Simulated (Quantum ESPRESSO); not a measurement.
# The (110) face of zinc-blende GaP (18-atom slab): surface electronic structure, part 4 of 5

Aim: the bands that angle-resolved photoemission would see on the (110) face of zinc-blende GaP (18-atom slab), and the vacuum level.

Quantum ESPRESSO 7.5; DFT, PBEsol, plane waves, ultrasoft GBRV pseudopotentials, scalar-relativistic.

So far, gap on the k-mesh (eV): step 3 (self-consistent run) 0.991.

**5. Projected DOS and spectra (continued)**

The intensity has structure finer than the step of the table below, so its rows give means over 1 eV, whole bins alone (the curve runs from -16.5 to 1.45 eV). Peaks (eV: height): P K-beta -6.1: 45.1, -1.7: 99.9; P K-beta, E along x -6.1: 49.1, -1.9: 98.7; P K-beta, E along y -6.1: 46.0, -1.6: 98.8; P K-beta, E along z -6.1: 40.3, -1.7: 104; P L2,3 -9.9: 99.9.

Shapes are the site's partial DOS without matrix elements, which overweights lines from ligand s bands. Intensity against emission energy less the core level's binding energy, zero at the valence-band maximum; means over each step; 7 of 10 lines; values in % of the unpolarised maximum:

| emission energy less the core level's binding energy (eV) | P K-beta | P K-beta, E along x | P K-beta, E along y | P K-beta, E along z | P L2,3 | Ga K-beta valence | Ga K-beta valence, E along x |
| --- | --- | --- | --- | --- | --- | --- | --- |
| -16 | 0.445 | 0.449 | 0.445 | 0.439 | 0.126 | 2.62 | 2.74 |
| -15 | 1.66 | 1.68 | 1.65 | 1.63 | 5.38 | 3.98 | 4.16 |
| -14 | 1.89 | 1.92 | 1.88 | 1.85 | 3.97 | 5.36 | 5.60 |
| -13 | 0.926 | 0.932 | 0.917 | 0.928 | 1.74 | 8.07 | 8.41 |
| -12 | 2.09 | 2.08 | 2.04 | 2.14 | 19.2 | 15.7 | 16.3 |
| -11 | 4.31 | 4.36 | 4.25 | 4.31 | 52.1 | 29.0 | 30.3 |
| -10 | 4.68 | 4.82 | 4.68 | 4.54 | 92.0 | 38.2 | 40.5 |
| -9 | 2.86 | 3.01 | 2.76 | 2.79 | 33.6 | 28.8 | 31.5 |
| -8 | 3.92 | 4.19 | 4.02 | 3.56 | 0.796 | 18.6 | 20.2 |
| -7 | 19.8 | 21.5 | 20.6 | 17.1 | 2.33 | 21.4 | 22.7 |
| -6 | 41.8 | 45.4 | 42.4 | 37.6 | 10.4 | 30.4 | 31.3 |
| -5 | 29.8 | 31.4 | 29.5 | 28.6 | 9.10 | 39.4 | 40.2 |
| -4 | 43.6 | 44.6 | 43.7 | 42.5 | 7.14 | 62.6 | 63.8 |
| -3 | 77.4 | 79.6 | 75.1 | 77.5 | 6.19 | 91.3 | 92.7 |
| -2 | 97.2 | 96.4 | 95.0 | 100 | 4.42 | 96.5 | 99.1 |
| -1 | 83.2 | 72.2 | 85.9 | 91.4 | 4.00 | 70.1 | 76.1 |
| 0 | 31.3 | 25.1 | 33.1 | 35.7 | 1.03 | 35.4 | 40.3 |

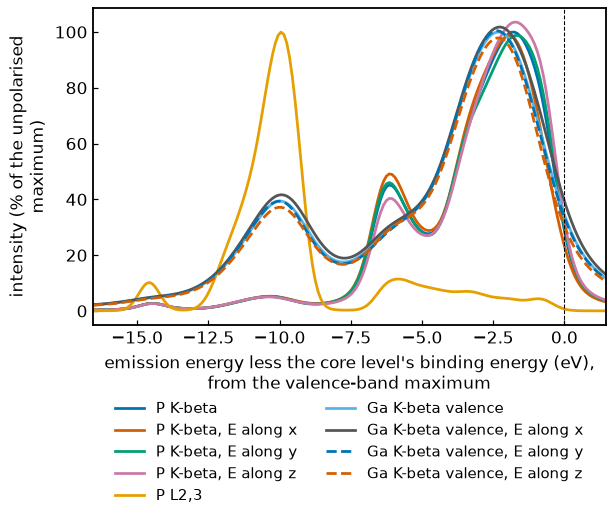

Intensity against emission energy less the core level's binding energy.

Sums over each group's atoms; left-over states aren't shared out by site. Site centres, by row:

| group | element | shell | occupied states | centre of occupied part (eV) | centre up to the window's top (eV) |
| --- | --- | --- | --- | --- | --- |
| layer 1 | P | 3s | 1.589 | -8.414 | -7.502 |
| layer 1 | P | 3p | 3.58 | -2.417 | -1.137 |
| layer 1 | Ga | 4p | 1.647 | -4.182 | -0.8669 |
| layer 1 | Ga | 3d | 9.992 | -14.51 | -14.5 |
| layer 1 | Ga | 4s | 1.121 | -6.507 | -3.148 |
| layer 2 | Ga | 4p | 1.915 | -4.388 | -1.917 |
| layer 2 | Ga | 3d | 9.984 | -14.31 | -14.3 |
| layer 2 | Ga | 4s | 1.022 | -6.986 | -3.248 |
| layer 2 | P | 3s | 1.423 | -9.668 | -7.603 |
| layer 2 | P | 3p | 3.627 | -3.313 | -2.237 |
| layer 3 | Ga | 4p | 1.916 | -4.444 | -1.898 |
| layer 3 | Ga | 3d | 9.987 | -14.4 | -14.39 |
| layer 3 | Ga | 4s | 1.022 | -7.094 | -3.348 |
| layer 3 | P | 3s | 1.427 | -9.621 | -7.455 |
| layer 3 | P | 3p | 3.63 | -3.252 | -2.176 |
| middle | Ga | 4p | 1.917 | -4.462 | -1.815 |
| middle | Ga | 3d | 9.984 | -14.41 | -14.4 |
| middle | Ga | 4s | 1.017 | -7.152 | -3.419 |
| middle | P | 3s | 1.415 | -9.727 | -7.524 |
| middle | P | 3p | 3.628 | -3.33 | -2.269 |
| other layers | Ga | 4p | 9.302 | -4.382 | -1.625 |
| other layers | Ga | 3d | 49.93 | -14.4 | -14.39 |
| other layers | Ga | 4s | 5.206 | -6.953 | -3.316 |
| other layers | P | 3s | 7.263 | -9.418 | -7.513 |
| other layers | P | 3p | 18.09 | -3.14 | -2.025 |

Window up to 4.4 eV. Shell moments, by row:

| element | shell | occupied states an atom | centre of occupied part (eV) | rms width of occupied part (eV) | centre up to the window's top (eV) | rms width up to the window's top (eV) |
| --- | --- | --- | --- | --- | --- | --- |
| P | 3s | 1.458 | -9.379 | 2.74 | -7.516 | 5.097 |
| P | 3p | 3.617 | -3.113 | 2.362 | -1.988 | 3.216 |
| Ga | 4p | 1.855 | -4.379 | 3.401 | -1.614 | 4.512 |
| Ga | 3d | 9.986 | -14.4 | 0.6969 | -14.4 | 0.7984 |
| Ga | 4s | 1.043 | -6.94 | 2.818 | -3.303 | 5.278 |

The broadened DOS, unweighted empty DOS by E, zero at the valence-band maximum; read off at these points:

| E (eV) | broadened DOS, unweighted empty DOS (states/eV/cell) |
| --- | --- |
| -0.95 | 0 |
| -0.55 | 0 |
| -0.25 | 0 |
| -0.05 | 0 |
| 0.15 | 1.2e-4 |
| 0.45 | 0.00749 |
| 0.85 | 0.231 |
| 1.25 | 1.54 |
| 1.55 | 3.41 |
| 1.95 | 6.90 |
| 2.35 | 9.40 |
| 2.65 | 11.8 |
| 2.85 | 12.7 |
| 3.05 | 12.4 |
| 3.35 | 10.6 |
| 3.75 | 9.66 |

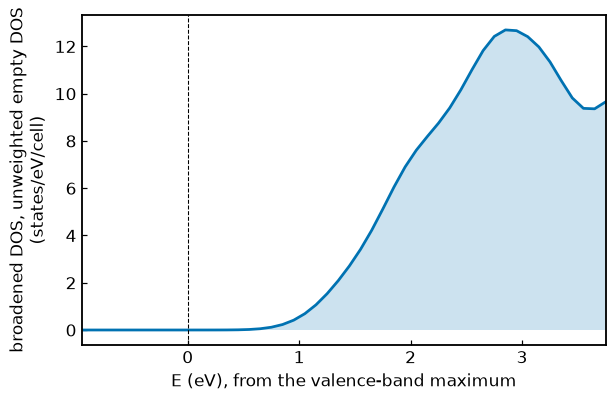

Broadened DOS, unweighted empty DOS against E.

Recipe: projected DOS times atomic cross section and asymmetry factor (unpolarised light, 90° from the beam), occupied states only, a Lorentzian width of 0.05 eV growing by 0 eV per eV of binding energy, and a resolution of 0.35 eV. Each atom is damped by exp[−depth/(λ cos θ)], θ = 75° from the normal, λ from the universal curve. Curves are cut 10 eV under the photon energy, above any shell that the free atom's threshold puts out of reach, or at the lower edge of the window: 11.2 eV at 21.2 eV, 16.6 eV at 150 eV, 16.6 eV at 1486.7 eV and 16.6 eV at 9251.7 eV. Matrix elements of the solid and inelastic losses aren't modelled, nor non-dipole terms, which matter above 3 keV.

How the area divides among the shells (%):

| shell | 21.2 eV | 150 eV | 1486.7 eV | 9251.7 eV |
| --- | --- | --- | --- | --- |
| P 3s | 5.1 | 2.1 | 7.6 | 30.8 |
| P 3p | 67.1 | 4.5 | 3.3 | 2.2 |
| Ga 4p | 27.4 | 0.2 | 2.4 | 5.5 |
| Ga 3d | 0.0 | 92.6 | 82.6 | 25.6 |
| Ga 4s | 0.4 | 0.5 | 4.1 | 35.9 |

Measured cost of this study's runs, whether or not they are used above (PBEsol, GaP, 18 atoms, k-mesh 8×6×1, cutoff 544.2 eV), all on 4 MPI ranks of AMD EPYC 9R14 (Zen 4), shared host:

| program | run | wall time |
| --- | --- | --- |
| Quantum ESPRESSO's pw.x | SCF | 6.5 min |
| Quantum ESPRESSO's projwfc.x | projections | 6 s |

Each time is that of one step. Some steps read the files of earlier runs, which need not all be listed here.

[end of part 4 of 5]

[Hosts, paths, dates, database ids (printed as entryN), source tags and the programs' standing remarks are cut or masked in the printed files.]

[Maps of the electrostatic potential energy from the unnamed code leave out the sawtooth potential of an applied field or a dipole correction, so their vacuum need not be flat; work functions include it.]
